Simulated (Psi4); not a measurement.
**Single-point calculation, with input and output: WSCl$_{2}$F$_{2}$**

System: WSCl$_{2}$F$_{2}$, SMILES [F][W]([F])(=[S])([Cl])[Cl].
Method: wB97M-V/def2-TZVPP, RKS (Psi4 1.11).

The run did not end well. The geometry was optimised with PBE0/def2-TZVP.

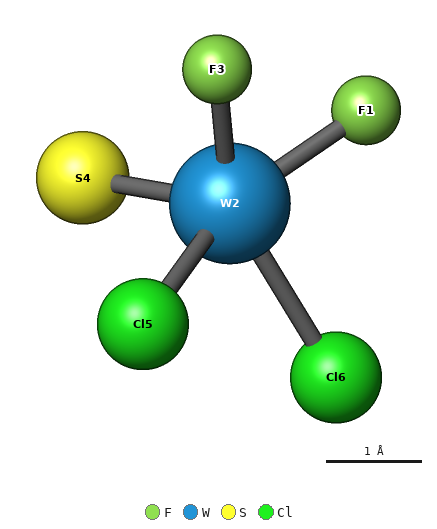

**Figure 1.** The structure (ball-and-stick view, seen at a tilt; atoms are numbered from 1 in the order of the input). Sticks mark near contacts. Bond lengths as drawn: Cl–W 2.27 Å, F–W 1.86 Å and S–W 2.09 Å.

### Outcome

- outcome: stopped at the time limit
- hardware: 2 threads of Intel Xeon @ 2.50GHz (Skylake/Cascade Lake), 189 GiB of memory available, shared host
- wall time: 2 min (CPU time 4.3 min)
- peak memory: 2.5 GiB

### What went wrong

The run was cut off by its time limit, so the output is incomplete.

### The input (cl2f2sw.dat)
```
memory 3.3 GB

molecule {
  0 1
  F
  W 1 R2
  F 2 R3 1 A3
  S 2 R4 3 A4 1 D4
  Cl 2 R5 3 A5 1 D5
  Cl 2 R6 3 A6 1 D6

  R2 = 1.856334
  R3 = 1.856044
  A3 = 83.24111
  R4 = 2.087623
  A4 = 105.8808
  D4 = -104.60327
  R5 = 2.274206
  A5 = 85.82273
  D5 = 151.45889
  R6 = 2.273918
  A6 = 149.42515
  D6 = 70.05877
  symmetry c1
}

set basis def2-TZVPP
set scf_type df
set dft_radial_points 99
set dft_spherical_points 590
set dft_vv10_postscf true

E, wfn = energy('wb97m-v', return_wfn=True)
```

Launch command:
```bash
psi4 cl2f2sw.dat cl2f2sw.out -n 2
```

### The program's output
```
Psi4 1.11 release

   => Loading Basis Set <=

    Name: DEF2-TZVPP
    Role: ORBITAL
    Keyword: BASIS

    !!!  WARNING: ECP capability is in beta. Please check occupations closely.  !!!

         ---------------------------------------------------------
                                   SCF
                              RKS Reference
                        2 Threads,   3147 MiB Core
         ---------------------------------------------------------

  ==> Geometry <==

    Molecular point group: c1
    Full point group: C1

    Geometry (in Angstrom), charge = 0, multiplicity = 1:

       Center              X                  Y                   Z               Mass
    ------------   -----------------  -----------------  -----------------  -----------------
         F            0.042591699033    -0.113849287815    -1.985014873832    18.998403162730
         W            0.042591699033    -0.113849287815    -0.128680873832   183.950930920000
         F            0.042591699033    -1.956994167934    -0.347121439724    18.998403162730
         S            1.985669423975     0.393849790004     0.441284380677    31.972071174400
         CL          -1.041112770406    -0.512860122949     1.830499543282    34.968852682000
         CL          -1.044717612457     1.876736949364    -0.290012718878    34.968852682000

  Running in c1 symmetry.

  Rotational constants: A =      0.04372  B =      0.04362  C =      0.03575 [cm^-1]
  Rotational constants: A =   1310.74769  B =   1307.54602  C =   1071.88615 [MHz]
  Nuclear repulsion =  534.261299670057838

  Charge       = 0
  Multiplicity = 1
  Electrons    = 82
  Nalpha       = 41
  Nbeta        = 41

  ==> Algorithm <==

  SCF Algorithm Type is DF.
  DIIS enabled.
  MOM disabled.
  Fractional occupation disabled.
  Guess Type is SAD.
  Energy threshold   = 1.00e-06
  Density threshold  = 1.00e-06
  Integral threshold = 1.00e-12

  ==> Primary Basis <==

  Basis Set: DEF2-TZVPP
    Blend: DEF2-TZVPP
    Number of shells: 80
    Number of basis functions: 244
    Number of Cartesian functions: 287
    Spherical Harmonics?: true
    Max angular momentum: 4

  Core potential: DEF2-TZVPP
    Number of shells: 4
    Number of ECP primitives: 10
    Number of ECP core electrons: 60
    Max angular momentum: 3

  ==> DFT Potential <==

   => LibXC <=

    Version 7.1.2

   => Composite Functional: WB97M-V <=

    wB97M-V Hyb-GGA Exchange-Correlation Functional

    Deriv               =              1
    GGA                 =           TRUE
    Meta                =           TRUE

    Exchange Hybrid     =           TRUE
    MP2 Hybrid          =          FALSE

   => Exchange-Correlation Functionals <=

    1.0000   wB97M-V exchange-correlation functional

   => Exact (HF) Exchange <=

    0.8500            HF,LR [omega = 0.3000]
    0.1500               HF

   => LibXC Density Thresholds  <==

    XC_HYB_MGGA_XC_WB97M_V:  1.00E-13

   => VV10 Non-Local Parameters <=

    VV10 B              =     6.0000E+00
    VV10 C              =     1.0000E-02

   => Molecular Quadrature <=

    Radial Scheme          =       TREUTLER
    Pruning Scheme         =           NONE
    Nuclear Scheme         =       TREUTLER

    Blocking Scheme        =         OCTREE
    BS radius alpha        =              1
    Pruning alpha          =              1
    Radial Points          =             99
    Spherical Points       =            590
    Total Points           =         333363
    Total Blocks           =           2560
    Max Points             =            256
    Max Functions          =            207
    Weights Tolerance      =       1.00E-15

   => Loading Basis Set <=

    Name: (DEF2-TZVPP AUX)
    Role: JKFIT
    Keyword: DF_BASIS_SCF

  ==> Integral Setup <==

  DFHelper Memory: AOs need 0.937 GiB; user supplied 0.937 GiB.
  SCF_SUBTYPE=INCORE selected. In-core MEM_DF algorithm will be used.
  Using in-core AOs.

  ==> MemDFJK: Density-Fitted J/K Matrices <==

    J tasked:                   Yes
    K tasked:                   Yes
    wK tasked:                  Yes
    Omega:                3.000E-01
    Memory [MiB]:               959
    Algorithm:                 Core
    Schwarz Cutoff:           1E-12
    Mask sparsity (%):      10.2123
    Fitting Condition:        1E-10

   => Auxiliary Basis Set <=

  Basis Set: (DEF2-TZVPP AUX)
    Blend: DEF2-UNIVERSAL-JKFIT
    Number of shells: 209
    Number of basis functions: 765
    Number of Cartesian functions: 992
    Spherical Harmonics?: true
    Max angular momentum: 6

  Cached 33.4% of DFT collocation blocks in 1.171 [GiB].

  Minimum eigenvalue in the overlap matrix is 1.3191134178E-03.
  Reciprocal condition number of the overlap matrix is 2.6502940535E-04.
    Using symmetric orthogonalization.

  ==> Pre-Iterations <==

  SCF Guess: Superposition of Atomic Densities via on-the-fly atomic UHF (no occupation information).

   -------------------------
    Irrep   Nso     Nmo
   -------------------------
     A        244     244
   -------------------------
    Total     244     244
   -------------------------

  VV10: post-SCF option active

  ==> Iterations <==

                           Total Energy        Delta E     RMS |[F,P]|

   @DF-RKS iter SAD: -1584.96849565056300   -1.58497e+03   0.00000e+00
   @DF-RKS iter   1: -1585.31187056311887   -3.43375e-01   4.68164e-03 DIIS/ADIIS
   @DF-RKS iter   2: -1582.54974231267533    2.76213e+00   1.20922e-02 DIIS/ADIIS
   @DF-RKS iter   3: -1585.85411866279219   -3.30438e+00   1.19106e-03 DIIS/ADIIS
   @DF-RKS iter   4: -1585.86426468815421   -1.01460e-02   7.20976e-04 DIIS/ADIIS
   @DF-RKS iter   5: -1585.87738448930440   -1.31198e-02   1.27045e-04 DIIS/ADIIS
   @DF-RKS iter   6: -1585.87785527102119   -4.70782e-04   3.20737e-05 DIIS
```
